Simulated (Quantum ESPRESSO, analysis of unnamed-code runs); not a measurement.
**In_Li in Li2O (Fm-3m): configuration coordinates (+1/0) (Quantum ESPRESSO)**

How strongly does a change of charge (+1/0) at In_Li couple to the lattice of Li2O (Fm-3m)? Model: a cell of 96 host atoms with 1 Li taken out and 1 In put in.

Calculated with Quantum ESPRESSO 7.5; Quantum ESPRESSO plane-wave DFT, LDA, GBRV 1.5 LDA potentials; two charge states of a defect supercell and the line between their minima.

## (1) The starting structure

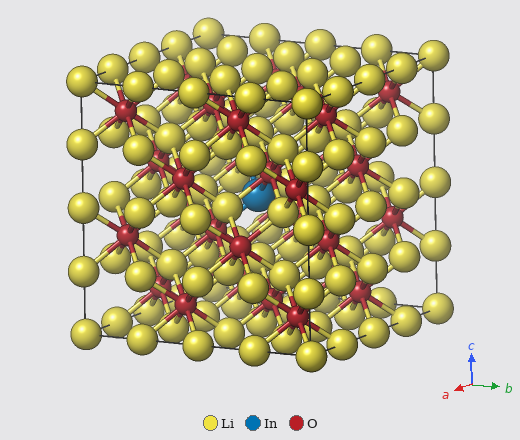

Start, viewed slightly off an axis; lithium yellow, indium blue, oxygen red. Bonds to atoms that aren't drawn are left out. Some periodic images of atoms are drawn too.

The cell holds 96 atoms: 63 Li, 1 In and 32 O. Its edges and angles: a = 8.995 Å, b = 8.995 Å, c = 8.995 Å, α = 90.0°, β = 90.0°, γ = 90.0°. It derives from Li2O. Nearest the centre at fractional (0.375, 0.375, 0.375): In4 at 0.03 Å, O93 at 1.93 Å, O58 at 1.94 Å, O24 at 1.97 Å, O35 at 1.98 Å, Li8 at 2.24 Å, Li20 at 2.24 Å, Li6 at 2.24 Å. The cell carries charge +1.

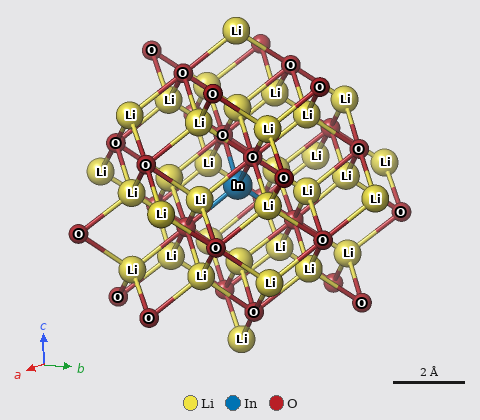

The atoms within 5 Å of the centre.

The host's cell was relaxed beforehand at this level; the supercell's shortest repeat is 9.0 Å, and it is sampled at the zone centre.

## (2) Relaxation at charge +1

Each charge is relaxed from slightly displaced atoms, without symmetry and at a held total moment; a net charge is offset by a uniform background.

pw.in reads:

```
&CONTROL
  calculation = 'relax'
  prefix = 'pwscf'
  outdir = './tmp'
  pseudo_dir = './pseudo'
  tprnfor = .true.
  disk_io = 'low'
  nstep = 90
  forc_conv_thr = 0.00047
  etot_conv_thr = 0.0001
/
&SYSTEM
  ibrav = 0
  nat = 96
  ntyp = 3
  ecutwfc = 45
  ecutrho = 360
  nbnd = 205
  occupations = 'smearing'
  smearing = 'fd'
  degauss = 0.00073499
  nspin = 2
  starting_magnetization(1) = 0.1667
  starting_magnetization(2) = 0.0385
  starting_magnetization(3) = 0.0833
  tot_magnetization = 1
  tot_charge = 1
  nosym = .true.
/
&ELECTRONS
  conv_thr = 1d-07
  electron_maxstep = 100
  mixing_beta = 0.3
/
&IONS
  ion_dynamics = 'bfgs'
/
ATOMIC_SPECIES
Li     6.9400 li_lda_v1.4.uspp.F.UPF
In   114.8180 in_lda_v1.4.uspp.F.UPF
O     15.9990 o_lda_v1.2.uspp.F.UPF
CELL_PARAMETERS angstrom
   8.9952504604    0.0000000000    0.0000000000
   0.0000000000    8.9952504604    0.0000000000
   0.0000000000    0.0000000000    8.9952504604
ATOMIC_POSITIONS angstrom
Li     1.1369940849    1.1232404135    3.3742686035
Li     1.0982387480    3.3943672349    1.1212529695
Li     3.3923806821    1.1248232288    1.0961761928
In     3.3754940589    3.3444206626    3.3613159887
[... 1 atom line left out ...]
Li     1.1329520238    3.3495631270    3.3733865683
Li     3.3801833258    1.1093740337    3.3732479800
Li     3.3708754368    3.3540674163    1.1343724087
[... 1 atom line left out ...]
O      0.0270648639    2.2536444985    2.2583125596
O      2.2398200914    0.0111265236    2.2511423942
O      2.2713173719    2.2323260658    0.0030588562
[... 1 atom line left out ...]
Li     1.1268879624    3.3378170607    5.6249738713
Li     3.3717316443    1.1224399458    5.6449900108
[... 4 atom lines left out ...]
Li     3.3616629213    3.3728464571    5.6123694478
[... 3 atom lines left out ...]
O      2.2315434711    2.2514716590    4.5144146603
Li     1.1211712706    5.6204778944    3.3972214776
[... 1 atom line left out ...]
Li     3.3650770381    5.6231973728    1.1177288985
[... 3 atom lines left out ...]
Li     3.3879270807    5.6220318824    3.3781161813
[... 3 atom lines left out ...]
O      2.2343488739    4.5191335226    2.2348798204
[... 3 atom lines left out ...]
Li     3.3601211695    5.6387664112    5.6120268393
[... 5 atom lines left out ...]
O     -0.0102707312    4.5003584444    4.4808750226
[... 1 atom line left out ...]
O      2.2520526372    4.5161716145    6.7493724543
O      2.2438814315    6.7106949172    4.4911813719
Li     5.6034849465    1.1221697143    3.3526183490
Li     5.6433239422    3.3813561311    1.1288846913
[... 3 atom lines left out ...]
Li     5.6444270751    3.3745145892    3.3595451019
[... 3 atom lines left out ...]
O      4.4938794956    2.2623720616    2.2506249751
[... 3 atom lines left out ...]
Li     5.6055378734    3.3639709356    5.6059515836
[... 6 atom lines left out ...]
O      4.4683496419   -0.0068731634    4.4968338638
O      4.4832634225    2.2530320431    6.7328639597
[... 1 atom line left out ...]
O      6.7428700670    2.2639687656    4.4979348096
Li     5.6141643898    5.5913743168    3.3711459985
[... 7 atom lines left out ...]
O      4.4831439022    4.4429918861   -0.0356448534
O      4.4920003645    6.7467401937    2.2607000130
O      6.7313216575    4.4977559662    2.2632541482
[... 9 atom lines left out ...]
O      4.4993069660    4.4864921104    4.4826693835
[... 2 atom lines left out ...]
O      6.7076744489    6.7596007573    4.4906385830
K_POINTS gamma
```

Started as:

```bash
$ OMP_NUM_THREADS=1 mpirun -n 4 pw.x -in pw.in > pw.out
```

Output:

```text
[shortened: banners, details of potentials and solvers, and blank lines are left out]
     gamma-point specific algorithms are used
     one sub-group per band group will be used
     scalapack distributed-memory algorithm (size of sub-group:  2*  2 procs)
     bravais-lattice index     =            0
     lattice parameter (alat)  =      16.9986  a.u.
     unit-cell volume          =    4911.7514 (a.u.)^3
     number of atoms/cell      =           96
     number of atomic types    =            3
     number of electrons       =       393.00 (up: 197.00, down: 196.00)
     number of Kohn-Sham states=          205
     kinetic-energy cutoff     =      45.0000  Ry
     charge density cutoff     =     360.0000  Ry
     scf convergence threshold =      1.0E-07
     mixing beta               =       0.3000
     number of iterations used =            8  plain     mixing
     energy convergence thresh.=      1.0E-04
     force convergence thresh. =      4.7E-04
     Exchange-correlation= SLA  PZ   NOGX NOGC
                           (   1   1   0   0   0   0   0)
     nstep                     =           90
     crystal axes: (cart. coord. in units of alat)
               a(1) = (   1.000000   0.000000   0.000000 )
               a(2) = (   0.000000   1.000000   0.000000 )
               a(3) = (   0.000000   0.000000   1.000000 )
     PseudoPot. # 1 for Li read from file:
     li_lda_v1.4.uspp.F.UPF
     Pseudo is Ultrasoft, Zval =  3.0
     PseudoPot. # 2 for In read from file:
     in_lda_v1.4.uspp.F.UPF
     Pseudo is Ultrasoft + core correction, Zval = 13.0
[...]
PseudoPot. # 3 for O  read from file:
     o_lda_v1.2.uspp.F.UPF
     Pseudo is Ultrasoft + core correction, Zval =  6.0
[...]
atomic species   valence    mass     pseudopotential
     Li                3.00     6.94000     Li( 1.00)
     In               13.00   114.81800     In( 1.00)
     O                 6.00    15.99900     O ( 1.00)
     Starting magnetic structure
     atomic species   magnetization
     Li              0.167
     In              0.038
     O               0.083
     No symmetry found
     site n.     atom                  positions (alat units)
         1        Li     tau(   1) = (   0.1263994   0.1248704   0.3751167  )
         2        Li     tau(   2) = (   0.1220910   0.3773511   0.1246494  )
         3        Li     tau(   3) = (   0.3771302   0.1250463   0.1218617  )
         4        In     tau(   4) = (   0.3752529   0.3717985   0.3736768  )
[...]
number of k points=     1  Fermi-Dirac smearing, width (Ry)=  0.0007
                       cart. coord. in units 2pi/alat
        k(    1) = (   0.0000000   0.0000000   0.0000000), wk =   1.0000000
     Dense  grid:   283254 G-vectors     FFT dimensions: ( 108, 108, 108)
     Smooth grid:   100239 G-vectors     FFT dimensions: (  75,  75,  75)
     Check: negative core charge=   -0.000002
     Generating pointlists ...
     new r_m :   0.0861 (alat units)  1.4635 (a.u.) for type    1
     new r_m :   0.0877 (alat units)  1.4903 (a.u.) for type    2
     new r_m :   0.0861 (alat units)  1.4635 (a.u.) for type    3
     starting charge     364.1025, renormalised to     393.0000
     Self-consistent Calculation
     iteration #  1     ecut=    45.00 Ry     beta= 0.30
     total energy              =   -2075.25657440 Ry
     estimated scf accuracy    <       6.79776705 Ry
     total magnetization       =     1.00 Bohr mag/cell
     absolute magnetization    =     2.80 Bohr mag/cell
     iteration #  2     ecut=    45.00 Ry     beta= 0.30
     total energy              =   -2075.81542963 Ry
     estimated scf accuracy    <       1.96561889 Ry
     total magnetization       =     1.00 Bohr mag/cell
[...]
[... 117 further cycles ...]
[...]
iteration #  5     ecut=    45.00 Ry     beta= 0.30
     total energy              =   -2076.11528855 Ry
     estimated scf accuracy    <          4.0E-09 Ry
     total magnetization       =     1.00 Bohr mag/cell
     absolute magnetization    =     1.04 Bohr mag/cell
     iteration #  6     ecut=    45.00 Ry     beta= 0.30
     Magnetic moment per site  (integrated on atomic sphere of radius R)
     atom   1 (R=0.083)  charge=  2.1371  magn=  0.0005
     atom   2 (R=0.083)  charge=  2.1372  magn=  0.0005
     atom   3 (R=0.083)  charge=  2.1373  magn=  0.0005
     atom   4 (R=0.088)  charge=  8.6215  magn=  0.0509
[...]
End of self-consistent calculation
 ------ SPIN UP ------------
          k = 0.0000 0.0000 0.0000 ( 12587 PWs)   bands (ev):
   -38.7023 -38.6842 -38.6841 -38.6571 -38.6568 -38.6561 -38.3018 -38.2974
   -38.2967 -38.2420 -38.2093 -38.2080 -38.2061 -38.1904 -38.1902 -38.1680
   -38.1665 -38.1653 -38.1526 -38.1520 -38.1517 -38.0838 -38.0674 -38.0671
   -38.0668 -38.0665 -38.0657 -38.0641 -38.0453 -38.0451 -38.0449 -38.0348
[...]
------ SPIN DOWN ----------
          k = 0.0000 0.0000 0.0000 ( 12587 PWs)   bands (ev):
   -38.6970 -38.6788 -38.6787 -38.6513 -38.6511 -38.6503 -38.3009 -38.2965
   -38.2958 -38.2409 -38.2081 -38.2069 -38.2050 -38.1894 -38.1892 -38.1669
   -38.1654 -38.1641 -38.1509 -38.1503 -38.1501 -38.0831 -38.0668 -38.0666
   -38.0664 -38.0660 -38.0653 -38.0635 -38.0446 -38.0444 -38.0443 -38.0344
[...]
the spin up/dw Fermi energies are     6.9813    3.9291 ev
!    total energy              =   -2076.11528855 Ry
     estimated scf accuracy    <          6.7E-10 Ry
     smearing contrib. (-TS)   =       0.00000000 Ry
     internal energy E=F+TS    =   -2076.11528855 Ry
     The total energy is F=E-TS. E is the sum of the following terms:
     one-electron contribution =    -788.15512783 Ry
     hartree contribution      =     497.77196006 Ry
     xc contribution           =    -479.26338044 Ry
     ewald contribution        =   -1306.46874034 Ry
     total magnetization       =     1.00 Bohr mag/cell
     absolute magnetization    =     1.04 Bohr mag/cell
     convergence has been achieved in   6 iterations
     Forces acting on atoms (cartesian axes, Ry/au):
     atom    1 type  1   force =     0.00009408    0.00007611    0.00004877
     atom    2 type  1   force =    -0.00001958    0.00002409   -0.00011453
     atom    3 type  1   force =     0.00004992    0.00014041   -0.00001889
     atom    4 type  2   force =    -0.00016471    0.00025096    0.00013354
[...]
Total force =     0.002982     Total SCF correction =     0.000057
     Energy error            =      1.8E-05 Ry
     Gradient error          =      5.0E-04 Ry/Bohr
     number of scf cycles    =  16
     number of bfgs steps    =  15
     energy             old  =   -2076.1152704968 Ry
     energy             new  =   -2076.1152885528 Ry
     CASE: energy            _new < energy            _old
     new trust radius        =       0.0033505151 bohr
     new conv_thr            =       0.0000000010 Ry
ATOMIC_POSITIONS (angstrom)
Li               1.0875099617        1.0892392751        3.3803373969
Li               1.0874595497        3.3818810930        1.0869060524
Li               3.3809394305        1.0846861768        1.0861766432
In               3.3737860796        3.3689445067        3.3684853861
[...]
Check: negative core charge=   -0.000002
     Generating pointlists ...
     Self-consistent Calculation
     iteration #  1     ecut=    45.00 Ry     beta= 0.30
     total energy              =   -2076.11530311 Ry
     estimated scf accuracy    <       0.00000987 Ry
     total magnetization       =     1.00 Bohr mag/cell
     absolute magnetization    =     1.04 Bohr mag/cell
     iteration #  2     ecut=    45.00 Ry     beta= 0.30
     total energy              =   -2076.11530346 Ry
     estimated scf accuracy    <       0.00000140 Ry
     total magnetization       =     1.00 Bohr mag/cell
[...]
iteration #  6     ecut=    45.00 Ry     beta= 0.30
     total energy              =   -2076.11530371 Ry
     estimated scf accuracy    <          1.1E-09 Ry
     total magnetization       =     1.00 Bohr mag/cell
     absolute magnetization    =     1.04 Bohr mag/cell
     iteration #  7     ecut=    45.00 Ry     beta= 0.30
     Magnetic moment per site  (integrated on atomic sphere of radius R)
     atom   1 (R=0.083)  charge=  2.1371  magn=  0.0005
     atom   2 (R=0.083)  charge=  2.1372  magn=  0.0005
     atom   3 (R=0.083)  charge=  2.1373  magn=  0.0005
     atom   4 (R=0.088)  charge=  8.6215  magn=  0.0509
[...]
End of self-consistent calculation
 ------ SPIN UP ------------
          k = 0.0000 0.0000 0.0000 ( 12587 PWs)   bands (ev):
   -38.7035 -38.6854 -38.6852 -38.6588 -38.6580 -38.6578 -38.2999 -38.2952
   -38.2946 -38.2419 -38.2098 -38.2089 -38.2069 -38.1902 -38.1900 -38.1682
   -38.1666 -38.1655 -38.1533 -38.1528 -38.1526 -38.0846 -38.0681 -38.0676
   -38.0667 -38.0656 -38.0656 -38.0652 -38.0448 -38.0446 -38.0445 -38.0335
[...]
------ SPIN DOWN ----------
          k = 0.0000 0.0000 0.0000 ( 12587 PWs)   bands (ev):
   -38.6982 -38.6801 -38.6798 -38.6530 -38.6523 -38.6521 -38.2990 -38.2944
   -38.2938 -38.2408 -38.2087 -38.2077 -38.2058 -38.1892 -38.1889 -38.1671
   -38.1654 -38.1644 -38.1516 -38.1511 -38.1510 -38.0839 -38.0674 -38.0669
   -38.0663 -38.0652 -38.0652 -38.0647 -38.0441 -38.0439 -38.0438 -38.0330
[...]
the spin up/dw Fermi energies are     6.9822    3.9298 ev
!    total energy              =   -2076.11530371 Ry
     estimated scf accuracy    <          9.4E-10 Ry
     smearing contrib. (-TS)   =       0.00000000 Ry
     internal energy E=F+TS    =   -2076.11530371 Ry
     The total energy is F=E-TS. E is the sum of the following terms:
     one-electron contribution =    -788.18808660 Ry
     hartree contribution      =     497.78742654 Ry
     xc contribution           =    -479.26326231 Ry
     ewald contribution        =   -1306.45138135 Ry
     total magnetization       =     1.00 Bohr mag/cell
     absolute magnetization    =     1.04 Bohr mag/cell
     convergence has been achieved in   7 iterations
     Forces acting on atoms (cartesian axes, Ry/au):
     atom    1 type  1   force =    -0.00004495   -0.00008731    0.00005888
     atom    2 type  1   force =    -0.00008734    0.00002578   -0.00020104
     atom    3 type  1   force =     0.00004614    0.00004403   -0.00012854
     atom    4 type  2   force =    -0.00030797    0.00022712    0.00020589
[...]
Total force =     0.002304     Total SCF correction =     0.000052
     Energy error            =      1.5E-05 Ry
     Gradient error          =      3.8E-04 Ry/Bohr
     bfgs converged in  17 scf cycles and  16 bfgs steps
     (criteria: energy <  1.0E-04 Ry, force <  4.7E-04 Ry/Bohr)
     End of BFGS Geometry Optimization
     Final energy             =   -2076.1153037102 Ry
Begin final coordinates
ATOMIC_POSITIONS (angstrom)
Li               1.0875099617        1.0892392751        3.3803373969
Li               1.0874595497        3.3818810930        1.0869060524
Li               3.3809394305        1.0846861768        1.0861766432
In               3.3737860796        3.3689445067        3.3684853861
[...]
End final coordinates
   JOB DONE.
```

Elapsed: 15 min, on 4 MPI ranks of Intel Xeon Platinum 8488C (Sapphire Rapids), shared host; peak memory 1.9 GiB.

The steps of the relaxation:

| step | energy less that of the first step (eV) |
| --- | --- |
| 0 | 0.0000 |
| 1 | -1.2003 |
| 2 | -2.1356 |
| 3 | -2.2742 |
| 4 | -2.3536 |
| 5 | -2.3980 |
| 6 | -2.4134 |
| 7 | -2.4189 |
| 8 | -2.4226 |
| 9 | -2.4251 |
| 10 | -2.4265 |
| 11 | -2.4276 |
| 12 | -2.4284 |
| 13 | -2.4289 |
| 14 | -2.4293 |
| 15 | -2.4295 |
| 16 | -2.4297 |

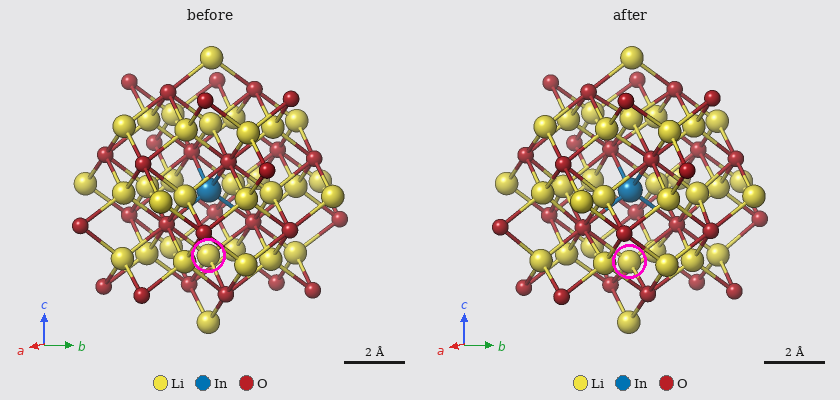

Before and after: the atoms that start within 5 Å of the centre. Li8, which moves most, is ringed if it is among them.

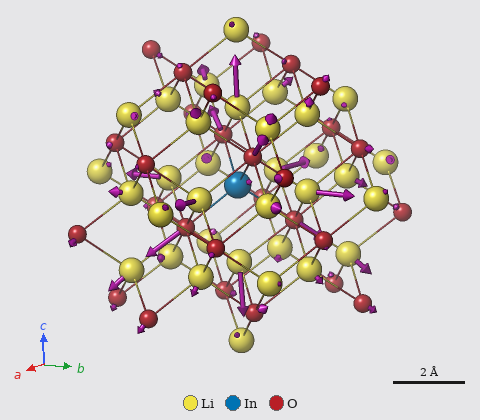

Displacements in the relaxation near the centre, exaggerated; the longest in the cell stands for 0.20 Å.

The atoms that moved most (Å):

| atom | dx | dy | dz | length |
| --- | --- | --- | --- | --- |
| Li8 | 0.004 | 0.017 | -0.203 | 0.204 |
| Li6 | -0.198 | 0.028 | -0.001 | 0.200 |
| Li20 | 0.006 | -0.004 | 0.197 | 0.197 |
| O58 | 0.108 | -0.116 | -0.105 | 0.190 |
| Li31 | -0.014 | 0.187 | -0.005 | 0.188 |
| O93 | 0.094 | 0.111 | 0.111 | 0.183 |
| Li7 | -0.005 | -0.178 | 0.000 | 0.178 |
| Li54 | 0.168 | -0.004 | 0.008 | 0.168 |

Levels next to the filling edge at the end (bands from 1, the run's own zero):

| spin | band | energy (eV) | filled by count |
| --- | --- | --- | --- |
| up | 193 | 2.934 | yes |
| up | 194 | 3.355 | yes |
| up | 195 | 3.356 | yes |
| up | 196 | 3.356 | yes |
| up | 197 | 6.339 | yes |
| up | 198 | 8.008 | no |
| up | 199 | 8.013 | no |
| up | 200 | 8.020 | no |
| up | 201 | 9.452 | no |
| up | 202 | 9.455 | no |
| down | 192 | 2.936 | yes |
| down | 193 | 2.936 | yes |
| down | 194 | 3.366 | yes |
| down | 195 | 3.366 | yes |
| down | 196 | 3.366 | yes |
| down | 197 | 6.656 | no |
| down | 198 | 8.089 | no |
| down | 199 | 8.093 | no |
| down | 200 | 8.098 | no |
| down | 201 | 9.524 | no |

From the first step to the last the energy fell by 2.430 eV, and the largest move was 0.20 Å (Li8 and 1 other atom alike).

(Part 1 of 2 ends here.)

[Logs are printed without paths, hosts, clocks, repeated set-up lines and the standing remarks that a program may print on its own settings, such as how far it seeks lower states.]

[Hosts, paths, dates, database ids (printed as entryN), source tags and the programs' standing remarks are cut or masked in the printed files.]
